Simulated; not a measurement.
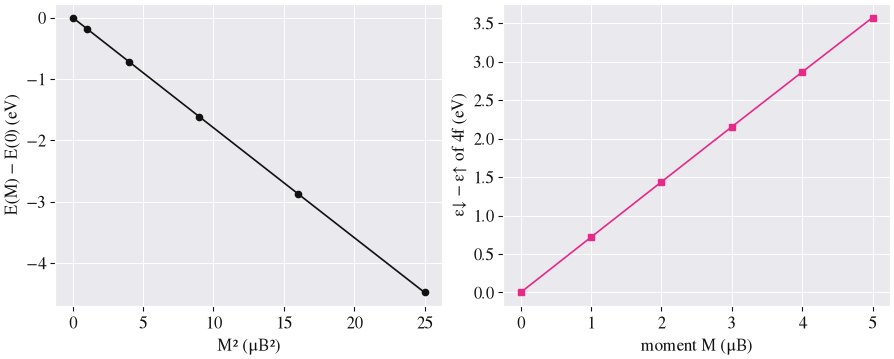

For Tb in [Xe] 4f9 6s2, the spin moment of the 4f shell is fixed at a series of values. The calculation used the in-house radial solver at this level: scalar-relativistic Kohn-Sham, PBE, spin-polarised, spherical densities, finite nucleus. The plot shows the energy and the exchange splitting.

### What is the spin-polarisation energy, and which exchange integral follows?

The energy falls with the moment, to −4.48 eV at M = 5 μB, the largest moment run, in line with Hund's first rule (at fractional spins the functional's fractional-spin error adds to the fall). A fit E = −I M²/4 gives an exchange integral I of about 0.72 eV, and the exchange splitting grows nearly in proportion to M, to 3.57 eV (0.71 eV per μB).

Time and hardware: 6 timed runs behind this took 0.37 to 0.57 s of wall time each (median 0.4 s), on one thread (processor not recorded).
